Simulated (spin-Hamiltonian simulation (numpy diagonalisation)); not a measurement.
# Muonium with a hyperfine coupling of 381 MHz

Computed from the exact levels of a muon and an electron spin that couple to one another. The muon's hyperfine coupling is 381 MHz, the same in all directions. In the right-hand plot larger points have a larger amplitude, and those under 0.02 are left out.

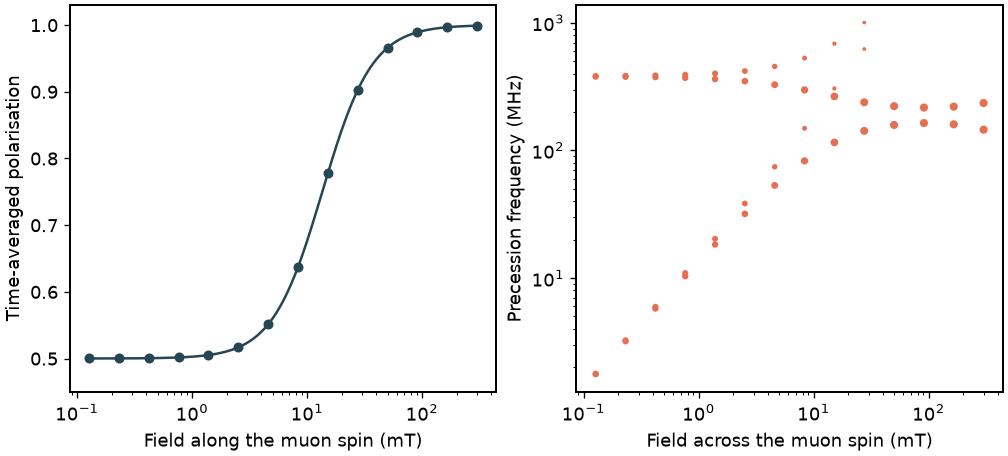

At low field half of the polarisation is lost to oscillations between muon and electron. A field along the spin restores it: P = 1/2 + x²/(2(1 + x²)) with x = B/B₀ (the line). B₀ is the hyperfine coupling over the summed gyromagnetic ratios, 13.5 mT here, and there P is 0.75. At 300 mT across the spin two frequencies remain, 145.54 and 235.46 MHz; their sum is the hyperfine coupling.
